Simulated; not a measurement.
# H_i (antibonding, by Se) in CdSe (F-43m), charge −1

How does the lattice of CdSe (F-43m) respond to H_i (antibonding, by Se) at charge −1, and which states lie at the filling edge? The model is a cell of 54 host atoms with 1 H put in.

Method: plane-wave PAW DFT, r2SCAN; relaxation and single points of a defect supercell at fixed charge in a uniform background.

### Step 1. The structure

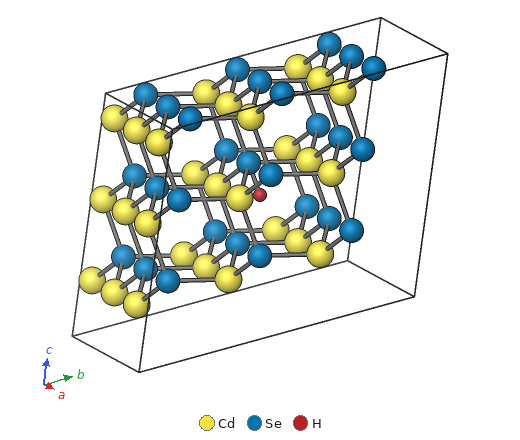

The starting structure, seen slightly off an axis (cadmium yellow, selenium blue, hydrogen red).

The cell holds 55 atoms: 27 Cd, 27 Se and 1 H. Its edges and angles: a = 13.013 Å, b = 13.013 Å, c = 13.013 Å, α = 60.0°, β = 60.0°, γ = 60.0°. It derives from CdSe (space group F-43m). Nearest the centre at fractional (0.464, 0.464, 0.276): H55 at 0.00 Å, Se28 at 1.49 Å, Cd27 at 2.58 Å, Cd45 at 2.58 Å, Cd33 at 2.58 Å, Se26 at 3.24 Å, Se44 at 3.24 Å, Se32 at 3.24 Å. The cell carries charge −1.

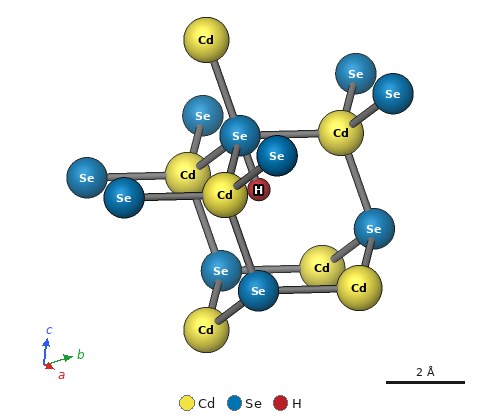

The atoms within 5 Å of the centre.

The host's dielectric constants go in as inputs: 8.43 for the electrons alone, 12.20 with the ions, computed on the host (DFPT, PBEsol, on the r2SCAN cell), and a cell off the functional's own equilibrium shifts the ionic part.

The cell's shortest repeat is 13.0 Å.

### Step 2. Relaxing the atoms, r2SCAN

Random displacements of about 0.05 Å break the site symmetry at the start, so that the relaxation can reach a distorted minimum if there is one. Forces are taken at one point at (¼, ¼, ¼). The cell holds 1 electron more than the neutral one, with a uniform background that keeps it neutral on the whole.

The input, qm1.relax/input.yaml:

```yaml
crystal:
  lattice:
    - [0.0, 9.20141056, 9.20141056]
    - [9.20141056, 0.0, 9.20141056]
    - [9.20141056, 9.20141056, 0.0]
  atoms:
    - { symbol: Cd, position: [0.0, 0.0, 0.0] }
    - { symbol: Se, position: [0.08333333, 0.08333333, 0.08333333] }
    - { symbol: Cd, position: [0.0, 0.0, 0.33333333] }
    - { symbol: Se, position: [0.08333333, 0.08333333, 0.41666667] }
    - { symbol: Cd, position: [0.0, 0.0, 0.66666667] }
    - { symbol: Se, position: [0.08333333, 0.08333333, 0.75] }
    - { symbol: Cd, position: [0.0, 0.33333333, 0.0] }
    - { symbol: Se, position: [0.08333333, 0.41666667, 0.08333333] }
    - { symbol: Cd, position: [0.0, 0.33333333, 0.33333333] }
    - { symbol: Se, position: [0.08333333, 0.41666667, 0.41666667] }
    - { symbol: Cd, position: [0.0, 0.33333333, 0.66666667] }
    - { symbol: Se, position: [0.08333333, 0.41666667, 0.75] }
    - { symbol: Cd, position: [0.0, 0.66666667, 0.0] }
    - { symbol: Se, position: [0.08333333, 0.75, 0.08333333] }
    - { symbol: Cd, position: [0.0, 0.66666667, 0.33333333] }
    - { symbol: Se, position: [0.08333333, 0.75, 0.41666667] }
    - { symbol: Cd, position: [0.0, 0.66666667, 0.66666667] }
    - { symbol: Se, position: [0.08333333, 0.75, 0.75] }
    - { symbol: Cd, position: [0.33333333, 0.0, 0.0] }
    - { symbol: Se, position: [0.41666667, 0.08333333, 0.08333333] }
    - { symbol: Cd, position: [0.33333333, 0.0, 0.33333333] }
    - { symbol: Se, position: [0.41666667, 0.08333333, 0.41666667] }
    - { symbol: Cd, position: [0.33333333, 0.0, 0.66666667] }
    - { symbol: Se, position: [0.41666667, 0.08333333, 0.75] }
    - { symbol: Cd, position: [0.33333333, 0.33333333, 0.0] }
    - { symbol: Se, position: [0.41666667, 0.41666667, 0.08333333] }
    - { symbol: Cd, position: [0.33333333, 0.33333333, 0.33333333] }
    - { symbol: Se, position: [0.41666667, 0.41666667, 0.41666667] }
    - { symbol: Cd, position: [0.33333333, 0.33333333, 0.66666667] }
    - { symbol: Se, position: [0.41666667, 0.41666667, 0.75] }
    - { symbol: Cd, position: [0.33333333, 0.66666667, 0.0] }
    - { symbol: Se, position: [0.41666667, 0.75, 0.08333333] }
    - { symbol: Cd, position: [0.33333333, 0.66666667, 0.33333333] }
    - { symbol: Se, position: [0.41666667, 0.75, 0.41666667] }
    - { symbol: Cd, position: [0.33333333, 0.66666667, 0.66666667] }
    - { symbol: Se, position: [0.41666667, 0.75, 0.75] }
    - { symbol: Cd, position: [0.66666667, 0.0, 0.0] }
    - { symbol: Se, position: [0.75, 0.08333333, 0.08333333] }
    - { symbol: Cd, position: [0.66666667, 0.0, 0.33333333] }
    - { symbol: Se, position: [0.75, 0.08333333, 0.41666667] }
    - { symbol: Cd, position: [0.66666667, 0.0, 0.66666667] }
    - { symbol: Se, position: [0.75, 0.08333333, 0.75] }
    - { symbol: Cd, position: [0.66666667, 0.33333333, 0.0] }
    - { symbol: Se, position: [0.75, 0.41666667, 0.08333333] }
    - { symbol: Cd, position: [0.66666667, 0.33333333, 0.33333333] }
    - { symbol: Se, position: [0.75, 0.41666667, 0.41666667] }
    - { symbol: Cd, position: [0.66666667, 0.33333333, 0.66666667] }
    - { symbol: Se, position: [0.75, 0.41666667, 0.75] }
    - { symbol: Cd, position: [0.66666667, 0.66666667, 0.0] }
    - { symbol: Se, position: [0.75, 0.75, 0.08333333] }
    - { symbol: Cd, position: [0.66666667, 0.66666667, 0.33333333] }
    - { symbol: Se, position: [0.75, 0.75, 0.41666667] }
    - { symbol: Cd, position: [0.66666667, 0.66666667, 0.66666667] }
    - { symbol: Se, position: [0.75, 0.75, 0.75] }
    - { symbol: H, position: [0.463513, 0.463513, 0.276127] }
  host:
    repeats: [3, 3, 3]
    atoms:
      - { symbol: Cd, position: [0.0, 0.0, 0.0] }
      - { symbol: Se, position: [0.25, 0.25, 0.25] }
total_charge: -1
basis:
  ecutwfc: 500
  xc_grid: 2
hamiltonian:
  xc: r2scan
  pseudopotentials: { kind: paw, paw: { folder: soft_1 } }
kpoints:
  mp_grid: { grid: [1, 1, 1], shift: [0.25, 0.25, 0.25] }
scf:
  occupations: { method: fixed }
  max_iter: 60
output:
  forces: true
  charged_corrections:
    epsilon: 8.43
    static_epsilon: 12.2
    defect_position: [0.463513, 0.463513, 0.276127]
relax:
  f_tol: 0.02
  max_steps: 80
  random_displacement: { amplitude: 0.05, seed: 180 }
checkpoint:
  write: "../qm1.relax.run"
  compress: false
  write_wavefunctions: true
  write_every: 100000
```

Command:

```console
$ dft run input.yaml --threads 32 --pin off --max-ram 56524MiB --backend cuda --events-out ev --progress --plain --runs-dir out --max-vram 78GiB
```

Numbers of over 12 decimals in the logs are rounded to 6 here.

The log of the run:

```text
[... repeated set-up lines and file paths are left out, and long positions are rounded to six places ...]
Engine: dft, aarch64-unknown-linux-gnu
Pseudopotentials: kind: paw
Pseudopotential: Cd, paw, valence charge 20, recommended cutoff 500 eV (meta_gga), soft_1/Cd.paw
Pseudopotential: Se, paw, valence charge 16, recommended cutoff 500 eV (meta_gga), soft_1/Se.paw
Pseudopotential: H, paw, valence charge 1, recommended cutoff 500 eV (meta_gga), soft_1/H.paw
Functional definition: r2SCAN
  parameter k0 = 0.174
  parameter k1 = 0.065
  parameter a1 = 4.9479
  exchange = r2scan_x(k0 = k0, k1 = k1, a1 = a1)
  correlation = r2scan_c
[...]
Crystal: 55 atoms, lattice volume = 1558.092 Å³
Basis set: ecut = 500 eV, 39597 PW (Γ), exchange–correlation on 192×192×192 points (8 copies of the dense FFT grid, shifted against one another)
Bands: 585, of which v1, the nominal top of the filled ones, is band 487 counted from 1 (486 counted from 0)
Symmetry: 1 space group operations
k-points: 1
Non-local potential: Cd, projectors of the file, l = 0: 3, l = 1: 2, l = 2: 2, l = 3: 1
Non-local potential: Se, projectors of the file, l = 0: 2, l = 1: 2, l = 2: 3, l = 3: 1
Non-local potential: H, projectors of the file, l = 0: 2, l = 1: 1
PAW form: soft (Blöchl's): semilocal exchange-correlation on the pseudo side does not see the compensation charge
PAW frozen core: Cd, regenerated for the run's functional (the file was generated under x = pbe(κ = 0.804, μ = 0.219515), c = pbe(β = 0.066725))
PAW frozen core: Se, regenerated for the run's functional (the file was generated under x = pbe(κ = 0.804, μ = 0.219515), c = pbe(β = 0.066725))
PAW one-centre angular grid: Cd, 590 points (default); XC on 160 Gauss nodes
PAW one-centre angular grid: Se, 590 points (default); XC on 160 Gauss nodes
PAW one-centre angular grid: H, 302 points (default); XC on 160 Gauss nodes
Initial density: superposition of atomic densities (chi_scale 0.1, normalization cell, long waves kept (reshape's long-wave potential 0.03 eV rms))
Initial wavefunctions: pseudopotential atomic-orbital guess
[...]
Functional: x = r2scan, c = r2scan; τ floored in thin density (d = 2e-4 eV/Å³)
SCF iter   1: F=—  HF=-371206.306888 eV  |F-HF|=—  |Δ(HF+E_count)|=         —  Δρ=4.99e-2  dr2=3.48e1  dr2_τ=8.57e-2  ethr=3.10e-3  ⟨swp⟩=5.0  Hψ=1617  notcnv=0  defer=95
preconditioner: auto → Resta (q_TF=auto, 2.523 Å⁻¹)  ε∞=3.5  [insulator: Δε(μ)=0.764 eV  Ē_g=13.139 eV  n_scr=410 (ndim 8)  ℏωp=20.8 eV  f_vac=0.173  ε∞_Penn≈3.5]
SCF iter   2: F=—  HF=-371197.187822 eV  |F-HF|=—  |Δ(HF+E_count)|=    9.12e0  Δρ=2.09e-2  dr2=4.56e0  dr2_τ=3.38e-1  ethr=3.10e-3  ⟨swp⟩=2.0  Hψ=876  notcnv=0  defer=96
[...]
SCF iter   9: F=-371196.489844 eV  HF=-371196.489844 eV  |F-HF|=1.63e-7  |Δ(HF+E_count)|=   7.75e-6  Δρ=5.51e-6  dr2=5.48e-7  dr2_τ=2.84e-8  ethr=1.03e-9  ⟨swp⟩=4.0  Hψ=1564  notcnv=0
SCF 1 converged in 9 iterations: F = -371196.489844 eV  dr2 = 5.48e-7
  greatest PAW one-centre occupation: 1.002 electrons in one spin orbital (limit 2), on the Cd atom at site 28 (counted from 0), in its partial waves of l = 0
relax step   1: F+E_penalty+E_count = -371196.48984390 eV  Δ(F+E_penalty+E_count) = +0.000e0 eV  max|allowed force component| = 9.727e-1 eV/Å  Δτ_max = 0.0000 Å  (9 SCF iters, dr2 threshold 1.00e-5 eV, accepted)
[... the SCF cycles and remarks between the steps are left out from here to the last step ...]
relax step   2: F+E_penalty+E_count = -371197.33246759 eV  Δ(F+E_penalty+E_count) = -8.426e-1 eV  max|allowed force component| = 6.604e-1 eV/Å  Δτ_max = 0.1948 Å  (6 SCF iters, dr2 threshold 5.91e-5 eV, accepted)
relax step   3: F+E_penalty+E_count = -371197.47951598 eV  Δ(F+E_penalty+E_count) = -1.470e-1 eV  max|allowed force component| = 3.650e-1 eV/Å  Δτ_max = 0.1930 Å  (6 SCF iters, dr2 threshold 2.73e-5 eV, accepted)
relax step   4: F+E_penalty+E_count = -371197.52538952 eV  Δ(F+E_penalty+E_count) = -4.587e-2 eV  max|allowed force component| = 1.355e-1 eV/Å  Δτ_max = 0.1238 Å  (6 SCF iters, dr2 threshold 4.07e-5 eV, accepted)
relax step   5: F+E_penalty+E_count = -371197.54305550 eV  Δ(F+E_penalty+E_count) = -1.767e-2 eV  max|allowed force component| = 1.073e-1 eV/Å  Δτ_max = 0.1057 Å  (7 SCF iters, dr2 threshold 2.53e-6 eV, accepted)
relax step   6: F+E_penalty+E_count = -371197.54901737 eV  Δ(F+E_penalty+E_count) = -5.962e-3 eV  max|allowed force component| = 2.594e-2 eV/Å  Δτ_max = 0.0891 Å  (7 SCF iters, dr2 threshold 1.59e-6 eV, accepted)
[...]
relax step   7: F+E_penalty+E_count = -371197.54955296 eV  Δ(F+E_penalty+E_count) = -5.356e-4 eV  max|allowed force component| = 1.002e-2 eV/Å  Δτ_max = 0.0218 Å  (7 SCF iters, accepted)
[...]
SCF converged after 2 iterations
[...]
F+E_penalty+E_count = -371197.54955296 eV   max|allowed force component| = 1.002e-2 eV/Å
  atoms:
    - { symbol: Cd, position: [0.000341, -0.001006, 0.001834] }
    - { symbol: Se, position: [0.085108, 0.083934, 0.080821] }
    - { symbol: Cd, position: [0.001986, 0.000841, 0.330939] }
    - { symbol: Se, position: [0.084045, 0.082950, 0.415423] }
    - { symbol: Cd, position: [0.001191, -2.5651880156179942e-6, 0.665267] }
    - { symbol: Se, position: [0.082337, 0.081245, 0.751622] }
    - { symbol: Cd, position: [0.000221, 0.334027, -0.001857] }
    - { symbol: Se, position: [0.085546, 0.415921, 0.079937] }
    - { symbol: Cd, position: [0.002466, 0.332591, 0.329937] }
    - { symbol: Se, position: [0.078732, 0.417151, 0.418231] }
    - { symbol: Cd, position: [-0.001895, 0.329455, 0.668041] }
    - { symbol: Se, position: [0.080389, 0.419097, 0.746521] }
    - { symbol: Cd, position: [0.000207, 0.665738, 0.002013] }
    - { symbol: Se, position: [0.083075, 0.749243, 0.084311] }
    - { symbol: Cd, position: [-0.000659, 0.667467, 0.333116] }
    - { symbol: Se, position: [0.079560, 0.750710, 0.418781] }
    - { symbol: Cd, position: [-0.001697, 0.670717, 0.668411] }
    - { symbol: Se, position: [0.082536, 0.750239, 0.751893] }
    - { symbol: Cd, position: [0.335102, -0.001126, -0.001645] }
    - { symbol: Se, position: [0.417132, 0.084330, 0.079824] }
    - { symbol: Cd, position: [0.333786, 0.001227, 0.329824] }
    - { symbol: Se, position: [0.417986, 0.077991, 0.417982] }
    - { symbol: Cd, position: [0.330512, -0.003071, 0.667726] }
    - { symbol: Se, position: [0.420582, 0.078381, 0.746649] }
    - { symbol: Cd, position: [0.335688, 0.334550, -0.003003] }
    - { symbol: Se, position: [0.416642, 0.415355, 0.083206] }
    - { symbol: Cd, position: [0.323787, 0.323245, 0.332135] }
    - { symbol: Se, position: [0.428245, 0.426673, 0.382136] }
    - { symbol: Cd, position: [0.316294, 0.314138, 0.722211] }
    - { symbol: Se, position: [0.421761, 0.420464, 0.745180] }
    - { symbol: Cd, position: [0.332074, 0.666049, 0.002543] }
    - { symbol: Se, position: [0.416253, 0.750267, 0.083973] }
    - { symbol: Cd, position: [0.325281, 0.685057, 0.332523] }
    - { symbol: Se, position: [0.418310, 0.751174, 0.418141] }
    - { symbol: Cd, position: [0.330741, 0.671834, 0.667713] }
    - { symbol: Se, position: [0.417363, 0.747889, 0.752953] }
    - { symbol: Cd, position: [0.666939, -0.001047, 0.002103] }
    - { symbol: Se, position: [0.750527, 0.081840, 0.084309] }
    - { symbol: Cd, position: [0.668259, -0.001442, 0.333075] }
    - { symbol: Se, position: [0.751828, 0.078110, 0.419117] }
    - { symbol: Cd, position: [0.672192, -0.003508, 0.668842] }
    - { symbol: Se, position: [0.751437, 0.081336, 0.751950] }
    - { symbol: Cd, position: [0.667414, 0.330803, 0.003021] }
    - { symbol: Se, position: [0.751611, 0.414760, 0.084704] }
    - { symbol: Cd, position: [0.687197, 0.323548, 0.333477] }
    - { symbol: Se, position: [0.752362, 0.417549, 0.418654] }
    - { symbol: Cd, position: [0.673119, 0.329507, 0.668285] }
    - { symbol: Se, position: [0.749108, 0.416259, 0.753444] }
    - { symbol: Cd, position: [0.667265, 0.665788, 0.003237] }
    - { symbol: Se, position: [0.750450, 0.749233, 0.084581] }
    - { symbol: Cd, position: [0.668501, 0.667903, 0.333364] }
    - { symbol: Se, position: [0.749927, 0.749114, 0.418918] }
    - { symbol: Cd, position: [0.667199, 0.666165, 0.668244] }
    - { symbol: Se, position: [0.749222, 0.747473, 0.753711] }
    - { symbol: H, position: [0.475068, 0.470753, 0.244207] }
```

Wall time 11 s (1 × NVIDIA GB200 with 32 threads of Arm Neoverse V2, shared host); peak memory 2.8 GiB; 29 s of CPU time.

(Continued in part 2 of 2.)

[Logs are printed without paths, hosts, clocks, repeated set-up lines and the standing remarks that a program may print on its own settings, such as how far it seeks lower states.]

[Hosts, paths, dates, database ids (printed as entryN), source tags and the programs' standing remarks are cut or masked in the printed files.]

[A defect's name tells the site on which it was built; relaxed atoms can leave that site.]

[For some hosts the program warned that the k-mesh of the response run may be too coarse for force constants and the static dielectric constant; such warnings are not shown here.]
